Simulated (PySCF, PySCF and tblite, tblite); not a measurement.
**2‐bromophenol (C₆H₅BrO): conformers and averaged spectra**

Which conformers does 2‐bromophenol (C₆H₅BrO) (`Oc1ccccc1Br`) populate, and what do their averaged NMR parameters look like?

Programs: PySCF 2.14.0 with density-fitted response routines of our own, and tblite 0.8.0. All values are computed, except where a source is named. Atoms count from 0 throughout.

## 1. The starting structure

13 atoms, charge 0, multiplicity 1; geometry from: MMFF94s geometry.

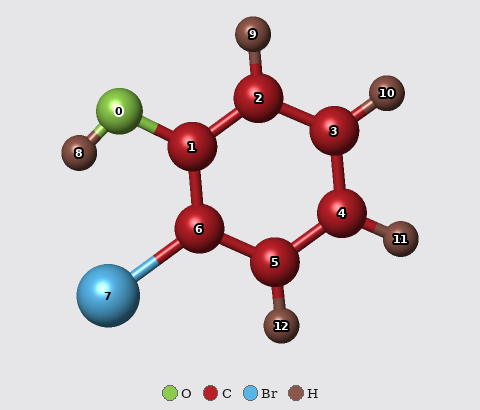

The starting geometry (oxygen green, carbon red, bromine blue, hydrogen brown), atoms numbered.

## 2. GFN2-xTB relaxation, conformer 1

The job: settings as JSON, then the geometry in Å.

```
{"job": {"xc": "GFN2-xTB", "basis": "xTB", "kind": "relax"}, "charge": 0, "multiplicity": 1}
O      2.270600     0.999600     0.056100
C      0.993100     0.487400     0.013300
C     -0.049500     1.381900    -0.039700
C     -1.371900     0.920100    -0.088700
C     -1.622500    -0.462400    -0.043700
C     -0.564300    -1.366100     0.012600
C      0.753000    -0.888200     0.048500
Br     2.187500    -2.126500     0.146400
H      2.885900     0.248000     0.103100
H      0.135300     2.452400    -0.061000
H     -2.201600     1.614200    -0.133500
H     -2.649000    -0.829100    -0.078500
H     -0.771000    -2.430700     0.047300
```

Run with:

```sh
$ OMP_NUM_THREADS=1 python ens_run.py task.json out
```

This one command runs the whole study; its stages follow in the order run.

The log of the run:

```text
step      E/eV     max force
  0    -640.36209    1.637
  1    -640.41686    0.724
  2    -640.43281    0.296
  3    -640.43888    0.143
  4    -640.43995    0.128
  5    -640.44076    0.073
  6    -640.44120    0.057
  7    -640.44144    0.032
  8    -640.44144    0.032
  9    -640.44153    0.024
 10    -640.44167    0.024
 11    -640.44171    0.017
 12    -640.44176    0.016
 13    -640.44180    0.017
 14    -640.44183    0.017
 15    -640.44184    0.010
 16    -640.44185    0.008
 17    -640.44185    0.009
 18    -640.44186    0.009
 19    -640.44187    0.006
 20    -640.44187    0.005
 21    -640.44187    0.003
```

Hardware: 1 thread of Arm Neoverse V1, shared host.

The energy fell by 0.080 eV, and the atoms moved 0.02 Å (root mean square).

**GFN2-xTB relaxation, conformer 2**

The job: settings as JSON, then the geometry in Å.

```
{"job": {"xc": "GFN2-xTB", "basis": "xTB", "kind": "relax"}, "charge": 0, "multiplicity": 1}
O      2.457000    -0.377800    -0.078100
C      1.094100    -0.153300    -0.046400
C      0.237500    -1.242400     0.111700
C     -1.150900    -1.010900     0.141300
C     -1.657300     0.275800     0.054300
C     -0.789700     1.357600    -0.100800
C      0.595100     1.144200    -0.143800
Br     1.746600     2.643600    -0.333900
H      2.626800    -1.329300     0.008600
H      0.597900    -2.256000     0.194500
H     -1.834400    -1.860200     0.261100
H     -2.733500     0.443800     0.081200
H     -1.193600     2.365600    -0.167500
```

The log of the run:

```text
step      E/eV     max force
  0    -640.27020    1.578
  1    -640.31507    0.660
  2    -640.33050    0.337
  3    -640.34150    0.262
  4    -640.34425    0.206
  5    -640.34706    0.117
  6    -640.34870    0.120
  7    -640.35041    0.156
  8    -640.35197    0.142
  9    -640.35312    0.077
 10    -640.35377    0.065
 11    -640.35427    0.052
 12    -640.35476    0.070
 13    -640.35517    0.057
 14    -640.35540    0.037
 15    -640.35540    0.037
 16    -640.35547    0.031
 17    -640.35558    0.020
 18    -640.35560    0.014
 19    -640.35562    0.011
 20    -640.35563    0.012
 21    -640.35564    0.009
 22    -640.35564    0.006
 23    -640.35565    0.006
 24    -640.35565    0.005
 25    -640.35565    0.004
 26    -640.35566    0.003
```

Relaxing gained 0.085 eV and moved the atoms by 0.04 Å on average (rms).

## 3. Shieldings, conformer 1: mPW1PW91/pcSseg-1 in chloroform

The job: settings as JSON, then the geometry in Å.

```
{"job": {"xc": "mPW1PW91", "basis": "pcSseg-1", "solvent": "chloroform", "kind": "nmr", "pop": true}, "charge": 0, "multiplicity": 1}
O      2.254951     0.985384     0.055233
C      1.004269     0.487229     0.022530
C     -0.070124     1.372670    -0.044101
C     -1.368071     0.903835    -0.080186
C     -1.626459    -0.457298    -0.049983
C     -0.575565    -1.353851     0.016757
C      0.721427    -0.878006     0.052032
Br     2.186482    -2.116716     0.143805
H      2.901509     0.263203     0.101611
H      0.149158     2.427890    -0.066403
H     -2.184682     1.607187    -0.132281
H     -2.640402    -0.823664    -0.078297
H     -0.756881    -2.417377     0.041555
```

The log of the run:

```text
coarse grid: 55952 points
cycle   1  E = -2880.7562307054  dE =  3.056e-01  |g| = 9.101e-01  |ddm| = 3.888e+00
cycle   2  E = -2880.6876924096  dE =  6.854e-02  |g| = 9.330e-01  |ddm| = 1.394e+00
cycle   3  E = -2880.8260088490  dE = -1.383e-01  |g| = 2.541e-01  |ddm| = 1.063e+00
cycle   4  E = -2880.8381393123  dE = -1.213e-02  |g| = 7.520e-02  |ddm| = 2.651e-01
cycle   5  E = -2880.8392932311  dE = -1.154e-03  |g| = 1.598e-02  |ddm| = 8.169e-02
cycle   6  E = -2880.8393497941  dE = -5.656e-05  |g| = 5.872e-03  |ddm| = 1.764e-02
cycle   7  E = -2880.8393581056  dE = -8.312e-06  |g| = 9.953e-04  |ddm| = 6.360e-03
final grid: 118392 points
cycle   8  E = -2880.8393436274  dE =  1.456e-07  |g| = 1.341e-03  |ddm| = 3.024e-03
cycle   9  E = -2880.8393431949  dE =  4.325e-07  |g| = 1.939e-03  |ddm| = 2.971e-03
cycle  10  E = -2880.8393440671  dE = -8.722e-07  |g| = 1.495e-04  |ddm| = 1.680e-03
cycle  11  E = -2880.8393440719  dE = -4.790e-09  |g| = 2.255e-05  |ddm| = 1.516e-04
cycle  12  E = -2880.8393440720  dE = -9.049e-11  |g| = 7.598e-06  |ddm| = 2.573e-05
converged SCF energy = -2880.8393440720

GIAO shielding tensors (ppm)
atom      isotropic    diamagn.    paramagn.     s11        s22        s33       span
  0 O      206.397     387.041    -180.643    161.100    221.456    236.636     75.536
  1 C       25.731     248.632    -222.902    -61.613     15.650    123.155    184.769
  2 C       64.823     253.003    -188.180    -20.931     49.425    165.977    186.908
  3 C       50.117     252.556    -202.439    -57.923     32.316    175.959    233.883
  4 C       59.833     253.557    -193.723    -42.918     48.149    174.269    217.187
  5 C       47.268     248.941    -201.673    -53.230     42.256    152.779    206.008
  6 C       58.495     258.091    -199.597     -9.658     81.425    103.717    113.374
  7 Br    2213.721    3122.147    -908.426   1706.444   2032.463   2902.257   1195.814
  8 H       25.543      31.678      -6.135     14.235     27.453     34.942     20.706
  9 H       24.314      29.811      -5.498     20.179     24.836     27.926      7.748
 10 H       24.051      29.931      -5.881     20.669     25.113     26.369      5.701
 11 H       24.480      29.980      -5.500     20.914     25.571     26.956      6.042
 12 H       23.866      30.106      -6.240     18.644     23.004     29.951     11.306
```

Wall time 33 s (1 thread of Arm Neoverse V1, shared host); peak memory 1 GiB.

In short: HOMO -6.83 eV, LUMO -0.59 eV; dipole 1.11 D.

Orbitals, density, ELF and potential are computed afterwards from the orbital file.

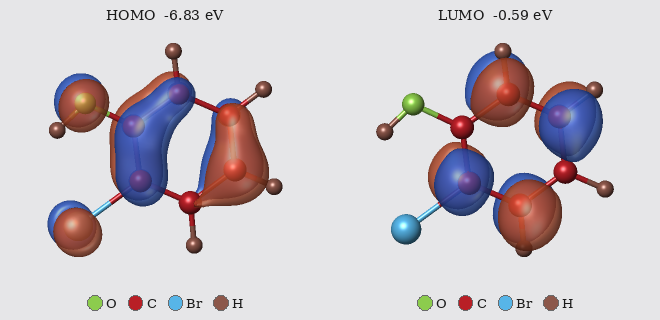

Frontier orbitals at mPW1PW91/pcSseg-1; each surface holds 70 % of the orbital's density, blue and red mark the sign.

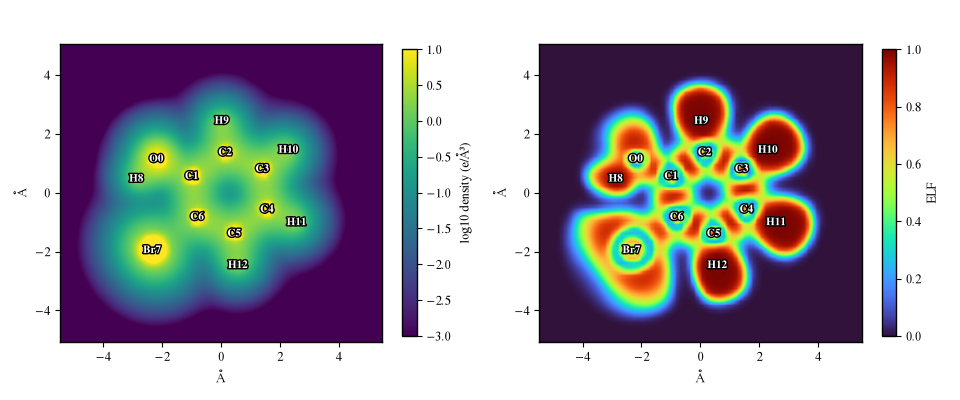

Density (left) and ELF (right) in a plane through or near 13 of the atoms.

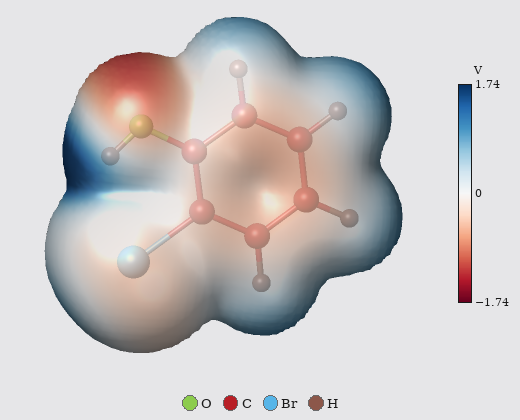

The potential that a unit positive charge feels on the 0.002 e/bohr³ surface, from -1.13 V near O0 to 1.74 V near H8.

## 4. Single-point energy, conformer 1: B3LYP/def2-SVP in chloroform

Changed since step 3:

```diff
@@ -1,2 +1,2 @@
-{"job": {"xc": "mPW1PW91", "basis": "pcSseg-1", "solvent": "chloroform", "kind": "nmr", "pop": true}, "charge": 0, "multiplicity": 1}
+{"job": {"xc": "B3LYP", "basis": "def2-SVP", "solvent": "chloroform", "kind": "sp"}, "charge": 0, "multiplicity": 1}
 O      2.254951     0.985384     0.055233
```

The log of the run:

```text
coarse grid: 55952 points
cycle   1  E = -2880.4369840555  dE =  3.209e-01  |g| = 6.486e-01  |ddm| = 5.027e+00
cycle   2  E = -2880.3346650191  dE =  1.023e-01  |g| = 9.636e-01  |ddm| = 1.658e+00
cycle   3  E = -2880.5187473658  dE = -1.841e-01  |g| = 1.278e-01  |ddm| = 1.076e+00
cycle   4  E = -2880.5224177293  dE = -3.670e-03  |g| = 4.620e-02  |ddm| = 1.890e-01
cycle   5  E = -2880.5229479698  dE = -5.302e-04  |g| = 1.392e-02  |ddm| = 6.580e-02
cycle   6  E = -2880.5229913089  dE = -4.334e-05  |g| = 4.584e-03  |ddm| = 1.869e-02
cycle   7  E = -2880.5229967292  dE = -5.420e-06  |g| = 1.242e-03  |ddm| = 6.441e-03
final grid: 118392 points
cycle   8  E = -2880.5229857161  dE =  3.286e-07  |g| = 1.681e-03  |ddm| = 3.798e-03
cycle   9  E = -2880.5229846327  dE =  1.083e-06  |g| = 2.607e-03  |ddm| = 4.564e-03
cycle  10  E = -2880.5229863598  dE = -1.727e-06  |g| = 3.007e-04  |ddm| = 2.921e-03
cycle  11  E = -2880.5229863777  dE = -1.788e-08  |g| = 5.027e-05  |ddm| = 3.361e-04
cycle  12  E = -2880.5229863783  dE = -6.207e-10  |g| = 6.776e-06  |ddm| = 5.916e-05
converged SCF energy = -2880.5229863783
```

It took 9.2 s on 1 thread of Arm Neoverse V1, shared host; peak memory 0.76 GiB.

In short: HOMO -6.38 eV, LUMO -0.52 eV; dipole 0.84 D.

## 5. Shieldings, conformer 2: mPW1PW91/pcSseg-1 in chloroform

The job: settings as JSON, then the geometry in Å.

```
{"job": {"xc": "mPW1PW91", "basis": "pcSseg-1", "solvent": "chloroform", "kind": "nmr", "pop": false}, "charge": 0, "multiplicity": 1}
O      2.431874    -0.332940    -0.081234
C      1.089519    -0.172536    -0.034946
C      0.204737    -1.234793     0.108105
C     -1.160321    -1.011577     0.149227
C     -1.661467     0.274329     0.048584
C     -0.793423     1.343681    -0.094154
C      0.568716     1.117424    -0.135176
Br     1.778392     2.569274    -0.330915
H      2.665389    -1.265089    -0.001678
H      0.597089    -2.239857     0.186949
H     -1.831824    -1.848978     0.260653
H     -2.725216     0.449214     0.080597
H     -1.167853     2.352334    -0.173740
```

The log of the run:

```text
coarse grid: 55952 points
cycle   1  E = -2880.7582453114  dE =  3.064e-01  |g| = 8.954e-01  |ddm| = 3.931e+00
cycle   2  E = -2880.7064555931  dE =  5.179e-02  |g| = 8.760e-01  |ddm| = 1.393e+00
cycle   3  E = -2880.8252778757  dE = -1.188e-01  |g| = 2.435e-01  |ddm| = 1.005e+00
cycle   4  E = -2880.8361081231  dE = -1.083e-02  |g| = 6.656e-02  |ddm| = 2.371e-01
cycle   5  E = -2880.8369814682  dE = -8.733e-04  |g| = 1.574e-02  |ddm| = 7.463e-02
cycle   6  E = -2880.8370371850  dE = -5.572e-05  |g| = 5.791e-03  |ddm| = 1.842e-02
cycle   7  E = -2880.8370452714  dE = -8.086e-06  |g| = 9.576e-04  |ddm| = 6.597e-03
final grid: 118392 points
cycle   8  E = -2880.8370562343  dE =  1.682e-07  |g| = 1.335e-03  |ddm| = 3.142e-03
cycle   9  E = -2880.8370556983  dE =  5.360e-07  |g| = 2.019e-03  |ddm| = 3.148e-03
cycle  10  E = -2880.8370566754  dE = -9.771e-07  |g| = 1.744e-04  |ddm| = 1.883e-03
cycle  11  E = -2880.8370566823  dE = -6.839e-09  |g| = 2.426e-05  |ddm| = 1.796e-04
cycle  12  E = -2880.8370566824  dE = -1.064e-10  |g| = 1.171e-05  |ddm| = 3.472e-05
converged SCF energy = -2880.8370566824

GIAO shielding tensors (ppm)
atom      isotropic    diamagn.    paramagn.     s11        s22        s33       span
  0 O      207.155     386.322    -179.167    162.652    224.508    234.304     71.652
  1 C       25.250     248.936    -223.685    -62.809     16.772    121.788    184.596
  2 C       66.170     257.538    -191.368    -18.750     58.466    158.793    177.543
  3 C       50.928     253.206    -202.279    -56.816     34.048    175.551    232.367
  4 C       59.772     253.469    -193.697    -43.972     48.146    175.140    219.113
  5 C       46.059     247.728    -201.669    -55.472     40.811    152.837    208.309
  6 C       58.916     255.486    -196.570    -12.706     71.339    118.114    130.821
  7 Br    2145.222    3120.073    -974.851   1672.216   1891.036   2872.414   1200.198
  8 H       26.289      30.181      -3.891     17.651     23.987     37.230     19.579
  9 H       24.563      31.488      -6.925     20.412     25.225     28.050      7.638
 10 H       24.160      30.337      -6.178     20.771     25.206     26.502      5.731
 11 H       24.485      29.971      -5.486     20.949     25.642     26.864      5.916
 12 H       23.846      29.796      -5.950     18.834     22.885     29.819     10.985
```

It took 24 s on 1 thread of Arm Neoverse V1, shared host; peak memory 1 GiB.

In short: HOMO -6.76 eV, LUMO -0.57 eV; dipole 3.63 D.

[end of part 1 of 2]
